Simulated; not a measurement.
System: Nb(100).

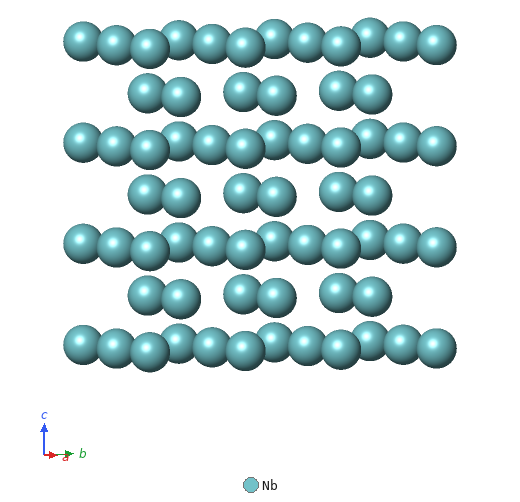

The structure (niobium teal). 2×3×1 cells are drawn. Some periodic images of atoms are drawn too.

The cell holds 7 atoms: 7 Nb. Its edges and angles: a = 3.300 Å, b = 3.300 Å, c = 27.900 Å, α = 90.0°, β = 90.0°, γ = 90.0°. Vacuum lies along c.

```xyz
7
Lattice="3.3000 0.0000 0.0000 0.0000 3.3000 0.0000 0.0000 0.0000 27.9000" Properties=species:S:1:pos:R:3
Nb    0.0000    0.0000    9.0000
Nb    1.6500    1.6500   10.6500
Nb    0.0000    0.0000   12.3000
Nb    1.6500    1.6500   13.9500
Nb    0.0000    0.0000   15.6000
Nb    1.6500    1.6500   17.2500
Nb    0.0000    0.0000   18.9000
```

Level of theory: plane-wave DFT, PBE, built-in PAW. Settings: metal Nb, face 100, setting cutoff 200 eV. The ladder's slabs use the tabulated experimental lattice constant (two decimals; a low-temperature value for the alkali metals). This open face is not relaxed here, and relaxation moves such faces by up to a few tenths of an eV.

Running mean over 1.65 Å of the planar mean; the ramp of the sawtooth is left out.

Q: Predict the electron's electrostatic potential energy less the Fermi level against z.

In the vacuum the potential turns flat, and its height over the Fermi level, 3.79 eV, is the work function of the face beside that plateau.

Table of electron's electrostatic potential energy less the Fermi level by z:

| z (Å) | electron's electrostatic potential energy less the Fermi level (eV) |
| --- | --- |
| 4 | 3.78 |
| 5 | 3.75 |
| 6 | 3.64 |
| 7 | 2.85 |
| 8 | -2.89 |
| 9 | -10.7 |
| 10 | -11.2 |
| 11 | -11.1 |
| 12 | -11.2 |
| 13 | -11.1 |
| 14 | -11.1 |
| 15 | -11.1 |
| 16 | -11.2 |
| 17 | -11.1 |
| 18 | -11.2 |
| 19 | -10.5 |
| 20 | -1.88 |
| 21 | 3.00 |
| 22 | 3.66 |
| 23 | 3.76 |
| 24 | 3.78 |

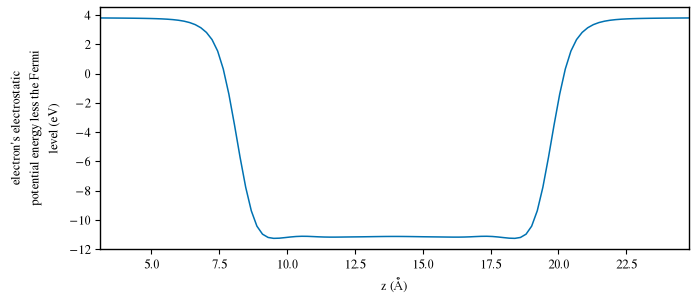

Electron's electrostatic potential energy less the Fermi level, plotted against z.

Measured cost of this study's runs, whether or not they are used above (PBE, Nb, 7 atoms), all on 2 threads of Arm Neoverse N1, shared host:

| run | k-mesh | cutoff | runs | wall time |
| --- | --- | --- | --- | --- |
| SCF | 12×12×1 | 200 eV | 1 | 30 s |
| SCF | 12×12×1 | 300 eV | 1 | 52 s |
| SCF | 12×12×1 | 420 eV | 5 | 67 to 85 s each |
| SCF | 12×12×1 | 600 eV | 1 | 2.3 min |
| SCF | 2×2×1 | 420 eV | 1 | 8.2 s |
| SCF | 4×4×1 | 420 eV | 1 | 17 s |
| SCF | 8×8×1 | 420 eV | 1 | 41 s |
| SCF | 18×18×1 | 420 eV | 1 | 2.4 min |
| SCF (altered settings) | 12×12×1 | 200 eV | 1 | 69 s |

[Logs are printed without paths, hosts, clocks, repeated set-up lines and the standing remarks that a program may print on its own settings, such as how far it seeks lower states.]

[Hosts, paths, dates, database ids (printed as entryN), source tags and the programs' standing remarks are cut or masked in the printed files.]

[Maps of the electrostatic potential energy from the program leave out the sawtooth potential of an applied field or a dipole correction, so their vacuum need not be flat; planar profiles and work functions include it.]
